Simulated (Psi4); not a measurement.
Geometry relaxation of GeH$_{4}$ (part 1 of 2)

GeH$_{4}$, SMILES [H][Ge]([H])([H])[H], computed with PBE/pcseg-1, RKS (Psi4 1.11).

The geometry comes from this level: GFN2-xTB (4 decimals).

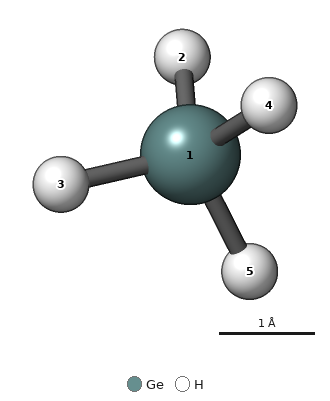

Figure 1. The structure as given in the input (ball-and-stick view, seen at a tilt; atoms are numbered from 1 in the order of the input). Sticks mark near contacts.

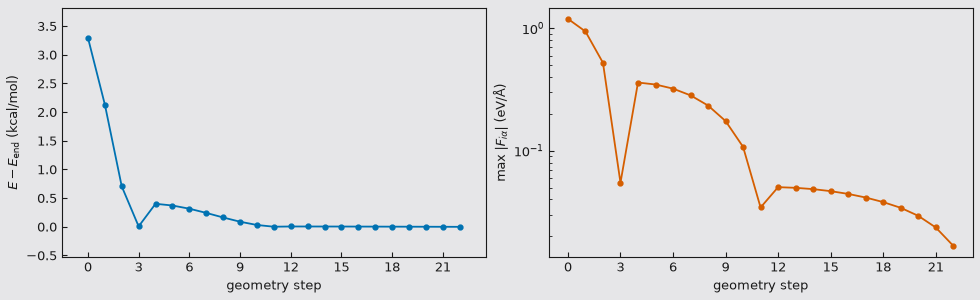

Figure 2. Progress of the relaxation, step by step (steps are counted from 0).

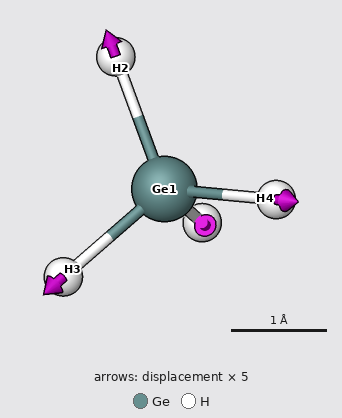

Figure 3. The starting structure with the displacements as pink arrows, magnified 5 times (ball-and-stick view, seen at a tilt). The two geometries are laid on each other by the best rigid fit. H2 moves most after the best rigid fit: 0.063 Å. Ge stays in place. Distances before and after: Ge1–H2 1.482 → 1.545 Å. After 22 geometry steps the energy has fallen by 3.30 kcal/mol. The largest force component goes from 1.2 to 0.017 eV/Å. (Atoms are counted from 1 in the order of the input.)

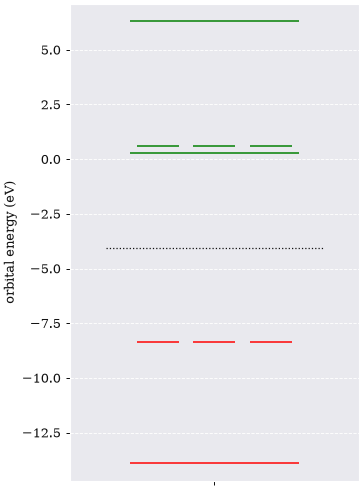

Figure 4. Orbital energies near the frontier; the dotted line parts filled from empty levels, and levels within 0.02 eV of each other stand side by side. Highest filled −8.37 eV, lowest empty 0.28 eV, 8.65 eV apart.

The input and output of the run follow.

### Input file (geh4_ase.py)
```python
import numpy as np
from ase.calculators.psi4 import Psi4
from ase.io import read
from ase.optimize import FIRE

atoms = read('geh4.sdf')
calc = Psi4(atoms=atoms, method='pbe', basis='pcseg-1', memory='1600MB', num_threads=1, charge=0, multiplicity=1, label='psi4-calc')
atoms.calc = calc

opt = FIRE(atoms)
done = opt.run(fmax=0.02, steps=60)
print('converged:', done)
for s, p in zip(atoms.symbols, atoms.positions):
    print(f'{s:2s} {p[0]:12.6f} {p[1]:12.6f} {p[2]:12.6f}')
```

### File geh4.sdf
```

     RDKit          3D

  5  4  0  0  0  0  0  0  0  0999 V2000
    0.0001    0.0004   -0.0002 Ge  0  0  0  0  0  4  0  0  0  0  0  0
    0.0115   -0.0181    1.4819 H   0  0  0  0  0  0  0  0  0  0  0  0
    1.3949    0.0100   -0.5035 H   0  0  0  0  0  0  0  0  0  0  0  0
   -0.7076    1.2140   -0.4736 H   0  0  0  0  0  0  0  0  0  0  0  0
   -0.6989   -1.2063   -0.5046 H   0  0  0  0  0  0  0  0  0  0  0  0
  2  1  1  0
  3  1  1  0
  4  1  1  0
  5  1  1  0
M  END
$$$$
```

Command:
```bash
python geh4_ase.py
```

### What the program printed
```
gradient() will perform analytic gradient computation.

   => Loading Basis Set <=

    Name: PCSEG-1
    Role: ORBITAL
    Keyword: BASIS

         ---------------------------------------------------------
                                   SCF
                              RKS Reference
                        1 Threads,   1525 MiB Core
         ---------------------------------------------------------

  ==> Geometry <==

    Molecular point group: c1
    Full point group: C1

    Geometry (in Angstrom), charge = 0, multiplicity = 1:

       Center              X                  Y                   Z               Mass
    ------------   -----------------  -----------------  -----------------  -----------------
         GE           0.000001467826     0.000002658856    -0.000003968434    73.921177761000
         H            0.011562608427    -0.019116586143     1.544595774193     1.007825032230
         H            1.452757121509     0.010961387665    -0.525162093808     1.007825032230
         H           -0.736423235149     1.265050930138    -0.493681453241     1.007825032230
         H           -0.728004155773    -1.257090751390    -0.525461153471     1.007825032230

  Running in c1 symmetry.

  Rotational constants: A =      2.62918  B =      2.62854  C =      2.62773 [cm^-1]
  Rotational constants: A =  78820.93588  B =  78801.71126  C =  78777.37245 [MHz]
  Nuclear repulsion =   45.105903693828331

  Charge       = 0
  Multiplicity = 1
  Electrons    = 36
  Nalpha       = 18
  Nbeta        = 18

  ==> Algorithm <==

  SCF Algorithm Type is DF.
  DIIS enabled.
  MOM disabled.
  Fractional occupation disabled.
  Guess Type is SAD.
  Energy threshold   = 1.00e-08
  Density threshold  = 1.00e-08
  Integral threshold = 1.00e-12

  ==> Primary Basis <==

  Basis Set: PCSEG-1
    Blend: PCSEG-1
    Number of shells: 23
    Number of basis functions: 47
    Number of Cartesian functions: 49
    Spherical Harmonics?: true
    Max angular momentum: 2

  ==> DFT Potential <==

   => LibXC <=

    Version 7.1.2

   => Composite Functional: PBE <=

    PBE GGA Exchange-Correlation Functional

    Deriv               =              1
    GGA                 =           TRUE
    Meta                =          FALSE

    Exchange Hybrid     =          FALSE
    MP2 Hybrid          =          FALSE

   => Exchange Functionals <=

    1.0000     XC_GGA_X_PBE

   => Correlation Functionals <=

    1.0000     XC_GGA_C_PBE

   => LibXC Density Thresholds  <==

    XC_GGA_C_PBE:  1.00E-12
    XC_GGA_X_PBE:  1.00E-15

   => Molecular Quadrature <=

    Radial Scheme          =       TREUTLER
    Pruning Scheme         =           NONE
    Nuclear Scheme         =       TREUTLER

    Blocking Scheme        =         OCTREE
    BS radius alpha        =              1
    Pruning alpha          =              1
    Radial Points          =             75
    Spherical Points       =            302
    Total Points           =         109106
    Total Blocks           =            894
    Max Points             =            256
    Max Functions          =             47
    Weights Tolerance      =       1.00E-15

   => Loading Basis Set <=

    Name: (PCSEG-1 AUX)
    Role: JKFIT
    Keyword: DF_BASIS_SCF

  ==> Integral Setup <==

  DFHelper Memory: AOs need 0.007 GiB; user supplied 0.986 GiB.
  SCF_SUBTYPE=INCORE selected. In-core MEM_DF algorithm will be used.
  Using in-core AOs.

  ==> MemDFJK: Density-Fitted J/K Matrices <==

    J tasked:                   Yes
    K tasked:                    No
    wK tasked:                   No
    Memory [MiB]:              1009
    Algorithm:                 Core
    Schwarz Cutoff:           1E-12
    Mask sparsity (%):       0.0000
    Fitting Condition:        1E-10

   => Auxiliary Basis Set <=

  Basis Set: (PCSEG-1 AUX)
    Blend: DEF2-UNIVERSAL-JKFIT
    Number of shells: 84
    Number of basis functions: 338
    Number of Cartesian functions: 451
    Spherical Harmonics?: true
    Max angular momentum: 5

  Cached 100.0% of DFT collocation blocks in 0.131 [GiB].

  Minimum eigenvalue in the overlap matrix is 1.4012420024E-02.
  Reciprocal condition number of the overlap matrix is 3.3950273722E-03.
    Using symmetric orthogonalization.

  ==> Pre-Iterations <==

  SCF Guess: Superposition of Atomic Densities via on-the-fly atomic UHF (no occupation information).

   -------------------------
    Irrep   Nso     Nmo
   -------------------------
     A         47      47
   -------------------------
    Total      47      47
   -------------------------

  ==> Iterations <==

                           Total Energy        Delta E     RMS |[F,P]|

   @DF-RKS iter SAD: -2075.53460198939365   -2.07553e+03   0.00000e+00
   @DF-RKS iter   1: -2078.01296736489985   -2.47837e+00   2.45956e-02 ADIIS/DIIS
   @DF-RKS iter   2: -2077.72188283799551    2.91085e-01   3.69512e-02 ADIIS/DIIS
   @DF-RKS iter   3: -2078.82178208504047   -1.09990e+00   2.20597e-03 ADIIS/DIIS
   @DF-RKS iter   4: -2078.82975499607028   -7.97291e-03   6.16603e-04 ADIIS/DIIS
   @DF-RKS iter   5: -2078.83048877885494   -7.33783e-04   1.17277e-05 DIIS
   @DF-RKS iter   6: -2078.83048898190509   -2.03050e-07   9.91526e-07 DIIS
   @DF-RKS iter   7: -2078.83048898406514   -2.16005e-09   4.95271e-08 DIIS
   @DF-RKS iter   8: -2078.83048898407151   -6.36646e-12   7.25104e-09 DIIS
  Energy and wave function converged.

  ==> Post-Iterations <==

   Electrons on quadrature grid:
      Ntotal   =   35.9999980719 ; deviation = -1.928e-06

    Orbital Energies [Eh]
    ---------------------

    Doubly Occupied:

       1A   -396.939630     2A    -49.096416     3A    -43.736144
       4A    -43.736143     5A    -43.736143     6A     -5.955834
       7A     -4.191746     8A     -4.191744     9A     -4.191743
      10A     -1.100209    11A     -1.100208    12A     -1.100207
      13A     -1.097787    14A     -1.097785    15A     -0.511045
      16A     -0.307744    17A     -0.307708    18A     -0.307666

    Virtual:

      19A      0.010219    20A      0.022547    21A      0.022611
      22A      0.022657    23A      0.231762    24A      0.231777
      25A      0.231793    26A      0.235383    27A      0.235411
      28A      0.289575    29A      0.396292    30A      0.396337
      31A      0.396371    32A      0.433693    33A      0.760210
      34A      0.760274    35A      0.760332    36A      1.701067
      37A      1.701069    38A      1.701075    39A      1.908692
      40A      1.908780    41A      1.908801    42A      2.069931
      43A      2.074866    44A      2.075123    45A      2.198341
      46A      2.198518    47A      2.198646

    Final Occupation by Irrep:
              A
    DOCC [    18 ]
    NA   [    18 ]
    NB   [    18 ]

  @DF-RKS Final Energy: -2078.83048898407151

   => Energetics <=

    Nuclear Repulsion Energy =             45.1059036938283313
    One-Electron Energy =               -2986.4357103240254219
    Two-Electron Energy =                 942.6255087359030540
    DFT Exchange-Correlation Energy =     -80.1261910897773504
    Empirical Dispersion Energy =           0.0000000000000000
    VV10 Nonlocal Energy =                  0.0000000000000000
    Total Energy =                      -2078.8304889840715077

Computation Completed

Properties will be evaluated at   0.000000,   0.000000,   0.000000 [a0]

Properties computed using the SCF density matrix

 Multipole Moments:

 ------------------------------------------------------------------------------------
     Multipole            Electronic (a.u.)      Nuclear  (a.u.)        Total (a.u.)
 ------------------------------------------------------------------------------------

 L = 1.  Multiply by 2.5417464519 to convert [e a0] to [Debye]
 Dipole X            :          0.0001466           -0.0001147            0.0000319
 Dipole Y            :          0.0002716           -0.0002077            0.0000638
 Dipole Z            :         -0.0003971            0.0003101           -0.0000870
 Magnitude           :                                                    0.0001125

 ------------------------------------------------------------------------------------

	total time  =          1 seconds =       0.02 minutes

         ------------------------------------------------------------
                                   SCF GRAD
         ------------------------------------------------------------

  ==> Geometry <==

    Molecular point group: c1
    Full point group: C1

    Geometry (in Angstrom), charge = 0, multiplicity = 1:

       Center              X                  Y                   Z               Mass
    ------------   -----------------  -----------------  -----------------  -----------------
         GE           0.000001467826     0.000002658856    -0.000003968434    73.921177761000
         H            0.011562608427    -0.019116586143     1.544595774193     1.007825032230
         H            1.452757121509     0.010961387665    -0.525162093808     1.007825032230
         H           -0.736423235149     1.265050930138    -0.493681453241     1.007825032230
         H           -0.728004155773    -1.257090751390    -0.525461153471     1.007825032230

  Nuclear repulsion =   45.105903693828331
```

Timing: the Psi4 run behind this (5 atoms in its input) took 45 s of wall time on one thread of Intel Xeon 6975P-C (Granite Rapids). The host was shared with other jobs, which can slow a run.
